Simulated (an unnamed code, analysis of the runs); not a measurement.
# From contact to tunnelling in a linear Tl chain, part 3 of 4

How fast does the current decay across a gap in a linear Tl chain?

unnamed code; DFT LDA, plane waves, PAW; relaxation of a chain's period (the session's first sound run).

So far, conductance of the junction (G₀): step 4 (the open system, stretch of the bond -0.2 Å) 2.97; step 5 (stretch of the bond 0.3 Å) 2.94.

## (7) Transmission between the leads, stretch of the bond 0.7 Å

This step: DFT LDA, plane waves, PAW; transmission of a junction in a chain (unnamed code).

The bond is now opened by 0.7 Å, the other bonds kept.

The cell differs from the one that the last finished run ended in (c 35.232 → 35.632 Å).

input.yaml reads:

```yaml
crystal:
  lattice:
    - [7.5, 0.0, 0.0]
    - [0.0, 7.5, 0.0]
    - [0.0, 0.0, 35.6322690513]
  atoms:
    - { symbol: Tl, position: [0.5, 0.5, 0.0] }
    - { symbol: Tl, position: [0.5, 0.5, 0.08169624] }
    - { symbol: Tl, position: [0.5, 0.5, 0.163392481] }
    - { symbol: Tl, position: [0.5, 0.5, 0.245088721] }
    - { symbol: Tl, position: [0.5, 0.5, 0.326784962] }
    - { symbol: Tl, position: [0.5, 0.5, 0.408481202] }
    - { symbol: Tl, position: [0.5, 0.5, 0.509822557] }
    - { symbol: Tl, position: [0.5, 0.5, 0.591518798] }
    - { symbol: Tl, position: [0.5, 0.5, 0.673215038] }
    - { symbol: Tl, position: [0.5, 0.5, 0.754911279] }
    - { symbol: Tl, position: [0.5, 0.5, 0.836607519] }
    - { symbol: Tl, position: [0.5, 0.5, 0.91830376] }
kpoints:
  mp_grid: { grid: [1, 1, 4] }
scf:
  occupations: { method: fermi_dirac, width: 0.05 }
hamiltonian:
  xc: lda
output:
  transmission:
    e_range: [-2, 2]
    de: 0.035
    kmesh: [1, 1]
    reduced_basis: true
    leads: [[11, 0]]
  dos: { projected: true, e_range: [-4, 3] }
  write_potential: true
  write_density: true
  volumetric_format: npy
```

On the command line:

```console
> dft run input.yaml --threads 4 --pin off --max-ram 8192MiB --backend cpu --events-out ev --progress --plain --runs-dir out
```

Numbers of over 12 decimals in the logs are rounded to 6 here.

Output:

```text
[...]
Crystal: 12 atoms, lattice volume = 2004.315 Å³
Basis set: ecut = 420 eV, 39207 PW (Γ)
Bands: 94, of which v1, the nominal top of the filled ones, is band 78 counted from 1 (77 counted from 0)
Symmetry: 16 space group operations
[...]
k-points: 3 of 4
[...]
basis      : 497 plane waves across, 45 finite elements along
  points     : 1, standing for a mesh of 1 x 1
[...]
filled         : 17.2 meV over the level at which it is neutral
    channels       : 3.000000e0 a spin
[...]
junction   : crystal 0 to crystal 0, -1.46 to 31.27 Å
    transmission   : 2.672039e0 a spin
[...]
conductance    : 3.6165e14 S/m² at 300 K (3.6130e14 on every other energy)
[...]
resistance     : 3.4445e-4 Ω µm² beyond half of each lead's own
[key lines of the parts left out:]
SCF converged after 10 iterations
Free energy (F): -133741.673816 eV
Fermi energy:    -1.049695 eV
```

Run time: 35 s. Hardware: 4 threads of Arm Neoverse V1, shared host; peak memory 2.8 GiB.

The conductance is 2.63 G₀, with 3 channels a spin open in the lead. The conductance is 0.89 times that of the last run that gave one. The lead's Hamiltonian steps by 9.4 meV, which the program lets pass, though it counts in the error estimate.

## (8) Transmission, stretch of the bond 1.2 Å

The bond is now opened by 1.2 Å, the other bonds kept.

The cell differs from the one that the last finished run ended in (c 35.632 → 36.132 Å).

input.yaml, the sections that differ from step 7:

```yaml
crystal:
  lattice:
    - [7.5, 0.0, 0.0]
    - [0.0, 7.5, 0.0]
    - [0.0, 0.0, 36.1322690513]
  atoms:
    - { symbol: Tl, position: [0.5, 0.5, 0.0] }
    - { symbol: Tl, position: [0.5, 0.5, 0.080565724] }
    - { symbol: Tl, position: [0.5, 0.5, 0.161131448] }
    - { symbol: Tl, position: [0.5, 0.5, 0.241697172] }
    - { symbol: Tl, position: [0.5, 0.5, 0.322262897] }
    - { symbol: Tl, position: [0.5, 0.5, 0.402828621] }
    - { symbol: Tl, position: [0.5, 0.5, 0.516605655] }
    - { symbol: Tl, position: [0.5, 0.5, 0.597171379] }
    - { symbol: Tl, position: [0.5, 0.5, 0.677737103] }
    - { symbol: Tl, position: [0.5, 0.5, 0.758302828] }
    - { symbol: Tl, position: [0.5, 0.5, 0.838868552] }
    - { symbol: Tl, position: [0.5, 0.5, 0.919434276] }
# kpoints, scf, hamiltonian, output: as in step 7
```

Output:

```text
[...]
Crystal: 12 atoms, lattice volume = 2032.440 Å³
Basis set: ecut = 420 eV, 39801 PW (Γ)
Bands: 94, of which v1, the nominal top of the filled ones, is band 78 counted from 1 (77 counted from 0)
Symmetry: 16 space group operations
[...]
k-points: 3 of 4
[...]
basis      : 497 plane waves across, 45 finite elements along
  points     : 1, standing for a mesh of 1 x 1
[...]
filled         : 23.2 meV over the level at which it is neutral
    channels       : 3.000000e0 a spin
[...]
junction   : crystal 0 to crystal 0, -1.46 to 31.77 Å
    transmission   : 1.943696e0 a spin
[...]
conductance    : 2.5701e14 S/m² at 300 K (2.5630e14 on every other energy)
[...]
resistance     : 1.4703e-3 Ω µm² beyond half of each lead's own
[key lines of the parts left out:]
SCF converged after 12 iterations
Free energy (F): -133741.471166 eV
Fermi energy:    -1.067966 eV
```

Elapsed: 38 s, on 4 threads; peak memory 2.8 GiB; 2.2 min of CPU time.

The conductance is 1.87 G₀, with 3 channels a spin open in the lead. The conductance is 0.71 times that of the last run that gave one. The lead's Hamiltonian steps by 12.0 meV, which the program lets pass, though it counts in the error estimate.

## (9) Transmission, stretch of the bond 1.8 Å

The bond is now opened by 1.8 Å, the other bonds kept.

The cell differs from the one that the last finished run ended in (c 36.132 → 36.732 Å).

input.yaml reads:

```yaml
crystal:
  lattice:
    - [7.5, 0.0, 0.0]
    - [0.0, 7.5, 0.0]
    - [0.0, 0.0, 36.7322690513]
  atoms:
    - { symbol: Tl, position: [0.5, 0.5, 0.0] }
    - { symbol: Tl, position: [0.5, 0.5, 0.07924973] }
    - { symbol: Tl, position: [0.5, 0.5, 0.158499461] }
    - { symbol: Tl, position: [0.5, 0.5, 0.237749191] }
    - { symbol: Tl, position: [0.5, 0.5, 0.316998922] }
    - { symbol: Tl, position: [0.5, 0.5, 0.396248652] }
    - { symbol: Tl, position: [0.5, 0.5, 0.524501617] }
    - { symbol: Tl, position: [0.5, 0.5, 0.603751348] }
    - { symbol: Tl, position: [0.5, 0.5, 0.683001078] }
    - { symbol: Tl, position: [0.5, 0.5, 0.762250809] }
    - { symbol: Tl, position: [0.5, 0.5, 0.841500539] }
    - { symbol: Tl, position: [0.5, 0.5, 0.92075027] }
kpoints:
  mp_grid: { grid: [1, 1, 4] }
scf:
  occupations: { method: fermi_dirac, width: 0.05 }
hamiltonian:
  xc: lda
output:
  transmission:
    e_range: [-2, 2]
    de: 0.035
    kmesh: [1, 1]
    reduced_basis: true
    leads: [[11, 0]]
  dos: { projected: true, e_range: [-4, 3] }
  write_potential: true
  write_density: true
  volumetric_format: npy
  elf: true
```

Output:

```text
[...]
Crystal: 12 atoms, lattice volume = 2066.190 Å³
Basis set: ecut = 420 eV, 40347 PW (Γ)
Bands: 94, of which v1, the nominal top of the filled ones, is band 78 counted from 1 (77 counted from 0)
Symmetry: 16 space group operations
[...]
k-points: 3 of 4
[...]
basis      : 497 plane waves across, 46 finite elements along
  points     : 1, standing for a mesh of 1 x 1
[...]
filled         : 28.1 meV over the level at which it is neutral
    channels       : 3.000000e0 a spin
[...]
junction   : crystal 0 to crystal 0, -1.46 to 32.37 Å
    transmission   : 9.666596e-1 a spin
[...]
conductance    : 1.2594e14 S/m² at 300 K (1.2538e14 on every other energy)
[...]
resistance     : 5.5194e-3 Ω µm² beyond half of each lead's own
[key lines of the parts left out:]
SCF converged after 13 iterations
Free energy (F): -133741.325880 eV
Fermi energy:    -1.096200 eV
```

Run time: 39 s. Hardware: 4 threads; peak memory 2.9 GiB; 2.3 min of CPU time.

The transmission, one spin by energy, zero at the Fermi level:

```tsv
energy (eV)	transmission, one spin
-2.0000	0
-1.7550	0
-1.5100	0
-1.2650	0.0250
-0.9850	0.217
-0.7400	0.330
-0.4950	0.397
-0.2500	0.431
-0.0050	0.967
0.2400	0.672
0.4850	0.631
0.7650	0.663
1.0100	0.709
1.2550	0.762
1.5000	0.819
1.7450	0.880
```

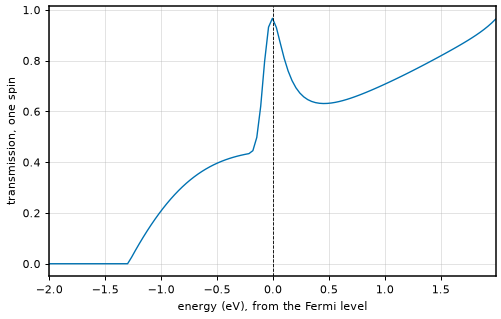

Transmission, one spin against energy.

The conductance is 0.914 G₀, with 3 channels a spin open in the lead. The conductance is 0.49 times that of the last run that gave one. The lead's Hamiltonian steps by 13.7 meV, which the program lets pass, though it counts in the error estimate. The largest term of the program's error estimate is 5 %.

## (10) Landauer integrals

This step: Landauer integrals over the computed T(E), interpolated linearly between its energies (analysis of the runs above).

Numbers from this step:

* conductance at 300 K, interpolated from T(E): 0.9100 G₀
* thermopower at 300 K: -2.940 μV/K
* Lorenz number over L0: 0.8732

T(E) held rigid; rough near sharp steps of T(E). The conductance at 300 K by shift of the leads' level:

```tsv
shift of the leads' level (eV)	conductance at 300 K (G₀)
-1.25	0.0398
-1.00	0.207
-0.75	0.325
-0.50	0.395
-0.25	0.435
0.00	0.910
0.25	0.673
0.50	0.633
0.75	0.661
1.00	0.707
1.25	0.761
1.50	0.819
```

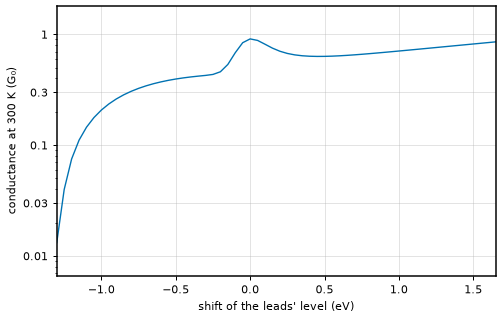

Conductance at 300 K against shift of the leads' level.

T(E) held rigid; rough near sharp steps of T(E). Table of thermopower at 300 K by shift of the leads' level:

```tsv
shift of the leads' level (eV)	thermopower at 300 K (μV/K)
-1.2	-69.3
-1.0	-20.5
-0.8	-9.78
-0.6	-5.12
-0.4	-2.68
-0.2	-15.4
0.0	-2.94
0.2	8.11
0.4	0.998
0.6	-1.19
0.8	-1.90
1.0	-2.10
1.2	-2.15
1.4	-2.15
1.6	-2.16
```

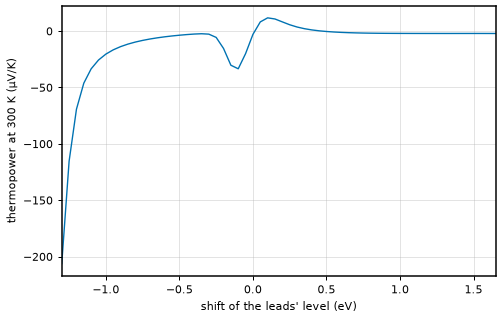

Thermopower at 300 K, plotted against shift of the leads' level.

The two levels move by half the bias each and T(E) is held rigid. Current from the zero-bias T(E) against bias:

```tsv
bias (V)	current from the zero-bias T(E) (μA)
0.000	0
0.100	6.92
0.200	13.2
0.300	18.5
0.400	23.3
0.500	27.6
0.600	31.9
0.700	36.0
0.800	40.1
0.900	44.1
1.000	48.1
1.100	52.1
1.200	56.0
1.300	60.0
1.400	63.8
1.500	67.7
1.600	71.5
1.700	75.2
1.800	78.9
1.900	82.6
2.000	86.2
```

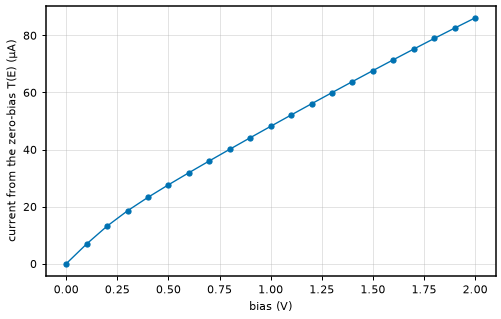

Current from the zero-bias T(E), plotted against bias.

The thermopower is -2.94 μV/K. The Lorenz ratio is 0.87, where the Wiedemann-Franz law gives 1. Moving the level by up to 0.1 eV either way gives -33 to 12 μV/K.

## (11) Transmission between the leads, stretch of the bond 2.5 Å

This step: DFT LDA, plane waves, PAW; transmission of a junction in a chain (unnamed code).

The bond is now opened by 2.5 Å, the other bonds kept.

The cell differs from the one that the last finished run ended in (c 36.732 → 37.432 Å).

input.yaml reads:

```yaml
crystal:
  lattice:
    - [7.5, 0.0, 0.0]
    - [0.0, 7.5, 0.0]
    - [0.0, 0.0, 37.4322690513]
  atoms:
    - { symbol: Tl, position: [0.5, 0.5, 0.0] }
    - { symbol: Tl, position: [0.5, 0.5, 0.077767725] }
    - { symbol: Tl, position: [0.5, 0.5, 0.155535451] }
    - { symbol: Tl, position: [0.5, 0.5, 0.233303176] }
    - { symbol: Tl, position: [0.5, 0.5, 0.311070902] }
    - { symbol: Tl, position: [0.5, 0.5, 0.388838627] }
    - { symbol: Tl, position: [0.5, 0.5, 0.533393648] }
    - { symbol: Tl, position: [0.5, 0.5, 0.611161373] }
    - { symbol: Tl, position: [0.5, 0.5, 0.688929098] }
    - { symbol: Tl, position: [0.5, 0.5, 0.766696824] }
    - { symbol: Tl, position: [0.5, 0.5, 0.844464549] }
    - { symbol: Tl, position: [0.5, 0.5, 0.922232275] }
kpoints:
  mp_grid: { grid: [1, 1, 4] }
scf:
  occupations: { method: fermi_dirac, width: 0.05 }
hamiltonian:
  xc: lda
output:
  transmission:
    e_range: [-2, 2]
    de: 0.035
    kmesh: [1, 1]
    reduced_basis: true
    leads: [[11, 0]]
  dos: { projected: true, e_range: [-4, 3] }
  write_potential: true
  write_density: true
  volumetric_format: npy
```

Output:

```text
[...]
Crystal: 12 atoms, lattice volume = 2105.565 Å³
Basis set: ecut = 420 eV, 41173 PW (Γ)
Bands: 94, of which v1, the nominal top of the filled ones, is band 78 counted from 1 (77 counted from 0)
Symmetry: 16 space group operations
[...]
k-points: 3 of 4
[...]
basis      : 497 plane waves across, 47 finite elements along
  points     : 1, standing for a mesh of 1 x 1
[...]
filled         : 29.9 meV over the level at which it is neutral
    channels       : 3.000000e0 a spin
[...]
junction   : crystal 0 to crystal 0, -1.46 to 33.07 Å
    transmission   : 3.173111e-1 a spin
[...]
conductance    : 4.1584e13 S/m² at 300 K (4.1399e13 on every other energy)
[...]
resistance     : 2.1627e-2 Ω µm² beyond half of each lead's own
[key lines of the parts left out:]
SCF converged after 13 iterations
Free energy (F): -133741.248946 eV
Fermi energy:    -1.129998 eV
```

It took 38 s on 4 threads; peak memory 2.9 GiB; 2.3 min of CPU time.

Transmission, one spin against energy, zero at the Fermi level:

```tsv
energy (eV)	transmission, one spin
-2.000	0
-1.510	0
-0.985	0.0589
-0.495	0.142
-0.005	0.317
0.485	0.254
1.010	0.323
1.500	0.440
```

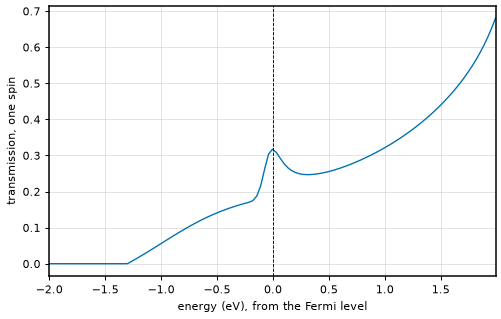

Transmission, one spin, plotted against energy.

The conductance is 0.302 G₀, with 3 channels a spin open in the lead. The conductance is 0.33 times that of the last run that gave one. The lead's Hamiltonian steps by 14.9 meV, which the program lets pass, though it counts in the error estimate.

## (12) Transmission between the leads, stretch of the bond 3.3 Å

The bond is now opened by 3.3 Å, the other bonds kept.

The cell differs from the one that the last finished run ended in (c 37.432 → 38.232 Å).

input.yaml, the sections that differ from step 11:

```yaml
crystal:
  lattice:
    - [7.5, 0.0, 0.0]
    - [0.0, 7.5, 0.0]
    - [0.0, 0.0, 38.2322690513]
  atoms:
    - { symbol: Tl, position: [0.5, 0.5, 0.0] }
    - { symbol: Tl, position: [0.5, 0.5, 0.076140457] }
    - { symbol: Tl, position: [0.5, 0.5, 0.152280913] }
    - { symbol: Tl, position: [0.5, 0.5, 0.22842137] }
    - { symbol: Tl, position: [0.5, 0.5, 0.304561826] }
    - { symbol: Tl, position: [0.5, 0.5, 0.380702283] }
    - { symbol: Tl, position: [0.5, 0.5, 0.543157261] }
    - { symbol: Tl, position: [0.5, 0.5, 0.619297717] }
    - { symbol: Tl, position: [0.5, 0.5, 0.695438174] }
    - { symbol: Tl, position: [0.5, 0.5, 0.77157863] }
    - { symbol: Tl, position: [0.5, 0.5, 0.847719087] }
    - { symbol: Tl, position: [0.5, 0.5, 0.923859543] }
# kpoints, scf, hamiltonian, output: as in step 11
```

Output:

```text
[...]
Crystal: 12 atoms, lattice volume = 2150.565 Å³
Basis set: ecut = 420 eV, 42063 PW (Γ)
Bands: 94, of which v1, the nominal top of the filled ones, is band 78 counted from 1 (77 counted from 0)
Symmetry: 16 space group operations
[...]
k-points: 3 of 4
[...]
basis      : 497 plane waves across, 48 finite elements along
  points     : 1, standing for a mesh of 1 x 1
[...]
filled         : 30.1 meV over the level at which it is neutral
    channels       : 3.000000e0 a spin
[...]
junction   : crystal 0 to crystal 0, -1.46 to 33.87 Å
    transmission   : 7.481710e-2 a spin
[...]
conductance    : 9.9578e12 S/m² at 300 K (9.9268e12 on every other energy)
[...]
resistance     : 9.8003e-2 Ω µm² beyond half of each lead's own
[key lines of the parts left out:]
SCF converged after 13 iterations
Free energy (F): -133741.217091 eV
Fermi energy:    -1.168667 eV
```

Elapsed: 38 s, on 4 threads; peak memory 3 GiB; 2.3 min of CPU time.

The conductance is 0.0723 G₀, with 3 channels a spin open in the lead. The conductance is 0.24 times that of the last run that gave one. The lead's Hamiltonian steps by 15.4 meV, which the program lets pass, though it counts in the error estimate.

## (13) The open system, stretch of the bond 4.2 Å

The bond is now opened by 4.2 Å, the other bonds kept.

The cell differs from the one that the last finished run ended in (c 38.232 → 39.132 Å).

input.yaml, the sections that differ from step 12:

```yaml
crystal:
  lattice:
    - [7.5, 0.0, 0.0]
    - [0.0, 7.5, 0.0]
    - [0.0, 0.0, 39.1322690513]
  atoms:
    - { symbol: Tl, position: [0.5, 0.5, 0.0] }
    - { symbol: Tl, position: [0.5, 0.5, 0.074389308] }
    - { symbol: Tl, position: [0.5, 0.5, 0.148778616] }
    - { symbol: Tl, position: [0.5, 0.5, 0.223167924] }
    - { symbol: Tl, position: [0.5, 0.5, 0.297557233] }
    - { symbol: Tl, position: [0.5, 0.5, 0.371946541] }
    - { symbol: Tl, position: [0.5, 0.5, 0.553664151] }
    - { symbol: Tl, position: [0.5, 0.5, 0.628053459] }
    - { symbol: Tl, position: [0.5, 0.5, 0.702442767] }
    - { symbol: Tl, position: [0.5, 0.5, 0.776832076] }
    - { symbol: Tl, position: [0.5, 0.5, 0.851221384] }
    - { symbol: Tl, position: [0.5, 0.5, 0.925610692] }
# kpoints, scf, hamiltonian, output: as in step 12
```

Output:

```text
[...]
Crystal: 12 atoms, lattice volume = 2201.190 Å³
Basis set: ecut = 420 eV, 43131 PW (Γ)
Bands: 94, of which v1, the nominal top of the filled ones, is band 78 counted from 1 (77 counted from 0)
Symmetry: 16 space group operations
[...]
k-points: 3 of 4
[...]
basis      : 497 plane waves across, 49 finite elements along
  points     : 1, standing for a mesh of 1 x 1
[...]
filled         : 30.0 meV over the level at which it is neutral
    channels       : 3.000000e0 a spin
[...]
junction   : crystal 0 to crystal 0, -1.46 to 34.77 Å
    transmission   : 1.378430e-2 a spin
[...]
conductance    : 1.8631e12 S/m² at 300 K (1.8600e12 on every other energy)
[...]
resistance     : 5.3433e-1 Ω µm² beyond half of each lead's own
[key lines of the parts left out:]
SCF converged after 13 iterations
Free energy (F): -133741.206343 eV
Fermi energy:    -1.212026 eV
```

Wall time 39 s (4 threads); peak memory 3.1 GiB.

Table of transmission, one spin by energy, zero at the Fermi level:

```tsv
energy (eV)	transmission, one spin
-2.000	0
-1.510	0
-0.985	0.00184
-0.495	0.00619
-0.005	0.0138
0.485	0.0191
1.010	0.0369
1.500	0.0854
```

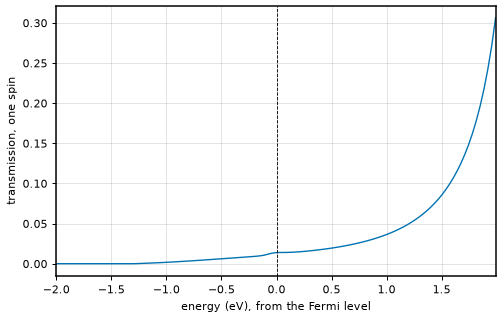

Transmission, one spin against energy.

The conductance is 0.0135 G₀, with 3 channels a spin open in the lead. The conductance is 0.19 times that of the last run that gave one. The lead's Hamiltonian steps by 15.6 meV, which the program lets pass, though it counts in the error estimate.

## (14) Comparing the runs

Times are for 4 threads of Arm Neoverse V1, shared host. The series side by side:

```tsv
no.	stretch of the bond (Å)	conductance at 300 K (G₀)	time	memory (GiB)
1	-0.2	2.972	34 s	2.7
2	0.3	2.937	39 s	2.8
3	0.7	2.626	35 s	2.8
4	1.2	1.866	38 s	2.8
5	1.8	0.9143	39 s	2.9
6	2.5	0.3019	38 s	2.9
7	3.3	0.07229	38 s	3.0
8	4.2	0.01353	39 s	3.1
```

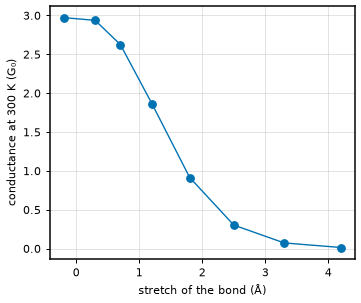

The series as plots.

The runs together. Table of transmission by energy, zero at the Fermi level:

```tsv
energy (eV)	-0.2	0.3	1.2	1.8	3.3	4.2
-2.000	0	0	0	0	0	0
-1.510	0	0	0	0	0	0
-0.985	0.999	0.986	0.542	0.217	0.0118	0.00184
-0.495	0.998	0.991	0.721	0.397	0.0343	0.00619
-0.005	2.98	2.95	1.94	0.967	0.0748	0.0138
0.485	2.92	2.81	1.28	0.631	0.0793	0.0191
1.010	2.93	2.83	1.36	0.709	0.123	0.0369
1.500	2.94	2.85	1.45	0.819	0.214	0.0854
```

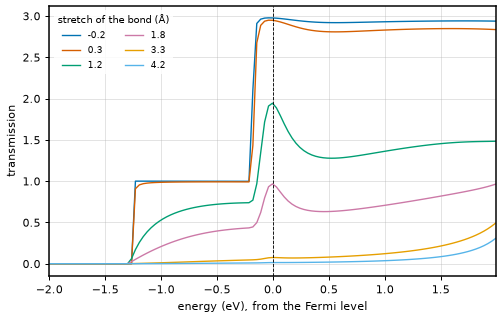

Transmission, plotted against energy.

## (15) The trend

This step: exponential fit of the tunnelling conductance (analysis of the runs above).

A straight line through the logarithm tests for exponential decay.

[end of part 3 of 4]

[Logs are printed without paths, hosts, clocks, repeated set-up lines and the standing remarks that a program may print on its own settings, such as how far it seeks lower states.]

[Hosts, paths, dates, database ids (printed as entryN), source tags and the programs' standing remarks are cut or masked in the printed files.]
